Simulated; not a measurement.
## Run report: Cr²⁺, atomic calculation

Cr²⁺ (Z = 24, 22 electrons) in the configuration [Ne] 3s2 3p5.75 3d4 4d0.25 (open shells shared over both j by 2j + 1). Computed at this level: Dirac Kohn-Sham, RPBE, spin-unpolarised, spherical densities, finite nucleus (the in-house radial solver).

## Input
```
Z 24
configuration [Ne] 3s2 3p5.75 3d4 4d0.25
relativity Dirac
functional rpbe,pbe
spin unpolarised
j_filling average
nucleus finite rms 3.6452 fm
c 137.035999084
```

Energies in input and log are in hartree, lengths in bohr (the nuclear radius in fm).

Hardware: 1 CPU thread, shared host.

The run was one of a batch that the task file lists, launched with:
```bash
python <driver script> task.json out
```

## The program's output
```
1s1/2   1   2.0000        -217.03486315
2s1/2   1   2.0000         -25.42785610
2p1/2   1   2.0000         -21.72130757
2p3/2   1   4.0000         -21.40341060
3s1/2   1   2.0000          -3.60178289
3p1/2   1   1.9167          -2.56812312
3p3/2   1   3.8333          -2.52993815
3d3/2   1   1.6000          -0.92872200
3d5/2   1   2.4000          -0.92509387
4d3/2   1   0.1000          -0.29702950
4d5/2   1   0.1500          -0.29671372
Etot -1049.3382304649797
Ekin 1061.7089577140862
Encl -2486.6927653893526
Eh 423.81920564184986
Exc -48.173628431563095
err 3.468319029496293e-09
it 14
```

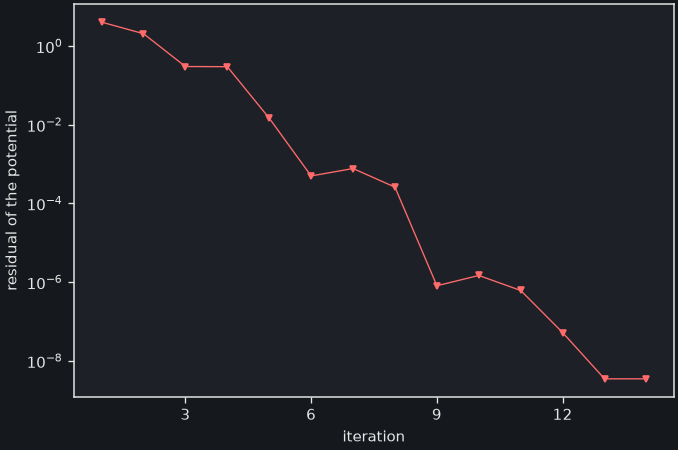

**Figure 1.** Convergence: residual of the potential against the iteration. The residual falls almost steadily, with no more than small rises or pauses. It goes from 4.0 to 3.5×10⁻⁹ in 14 steps.

## Slater integrals of the outer shells (hartree)

| integral | value |
| --- | --- |
| F0(4d5/2,4d5/2) | 0.1915 |
| F2(4d5/2,4d5/2) | 0.0998 |
| F4(4d5/2,4d5/2) | 0.0666 |
| F0(4d5/2,4d3/2) | 0.1916 |
| F2(4d5/2,4d3/2) | 0.0998 |
| F4(4d5/2,4d3/2) | 0.0667 |
| G0(4d5/2,4d3/2) | 0.1916 |
| G2(4d5/2,4d3/2) | 0.0998 |
| G4(4d5/2,4d3/2) | 0.0667 |
| F0(4d5/2,3d5/2) | 0.2577 |
| F2(4d5/2,3d5/2) | 0.0451 |
| F4(4d5/2,3d5/2) | 0.0201 |
| G0(4d5/2,3d5/2) | 0.0206 |
| G2(4d5/2,3d5/2) | 0.0200 |
| G4(4d5/2,3d5/2) | 0.0143 |
| F0(4d5/2,3d3/2) | 0.2578 |
| F2(4d5/2,3d3/2) | 0.0450 |
| F4(4d5/2,3d3/2) | 0.0201 |
| G0(4d5/2,3d3/2) | 0.0207 |
| G2(4d5/2,3d3/2) | 0.0200 |

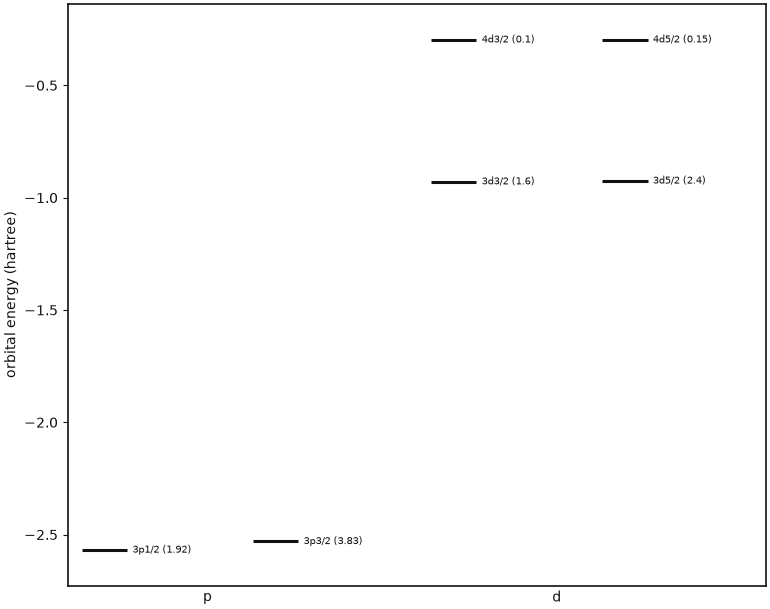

**Figure 2.** The outer levels are drawn by angular momentum (occupations in brackets, the lower j at the left of each column). The highest occupied level is 4d5/2 at −0.297 hartree. From the top down the occupied levels run 4d5/2 (−0.297 hartree), 4d3/2 (−0.297 hartree), 3d5/2 (−0.925 hartree), 3d3/2 (−0.929 hartree), 3p3/2 (−2.53 hartree), 3p1/2 (−2.57 hartree). Spin-orbit splittings: 4d 0.000316 hartree, 3d 0.00363 hartree, 3p 0.0382 hartree.

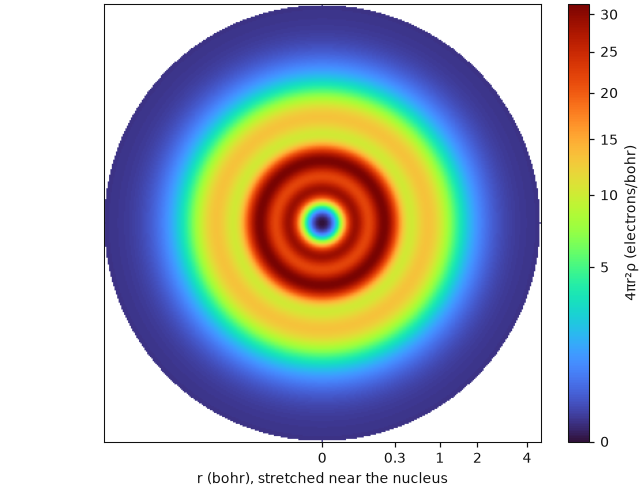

**Figure 3.** The radial density 4πr²ρ as a disc about the nucleus, with the radius drawn as r to the power 0.4. There are 3 maxima, at r = 0.0439, 0.204 and 0.776 bohr, parted by minima at 0.0986 and 0.500 bohr, inside which lie 2.1 and 10.6 electrons. The configuration has 4 principal shells, so not every shell has a maximum of its own.

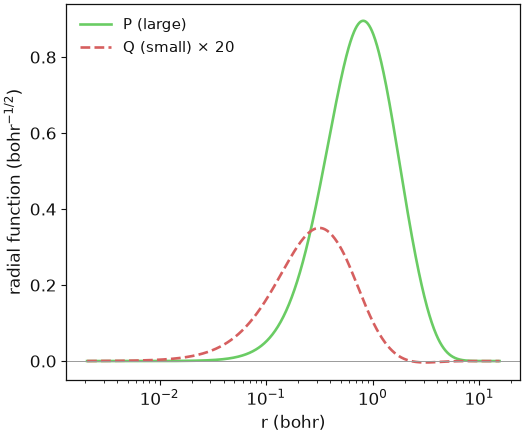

**Figure 4.** The large and small radial components of the 3d3/2 spinor. The spinor has κ = 2: the large component has l = 2 and 0 radial nodes, the small one has l = 1. The small component carries 0.016 % of the norm; ⟨r⟩ = 1.19 bohr and the eigenvalue is −25.3 eV.

## Key numbers

- outcome: converged
- total energy: −1049.3382 hartree
- kinetic energy: 1061.7090 hartree
- electron–nucleus energy: −2486.6928 hartree
- Hartree energy: 423.819206 hartree
- exchange–correlation energy: −48.173628 hartree
- radius at density 0.001 e/bohr³: 3.25 bohr
- SCF iterations: 14

The run behind this took 0.11 s on one thread (processor not recorded).
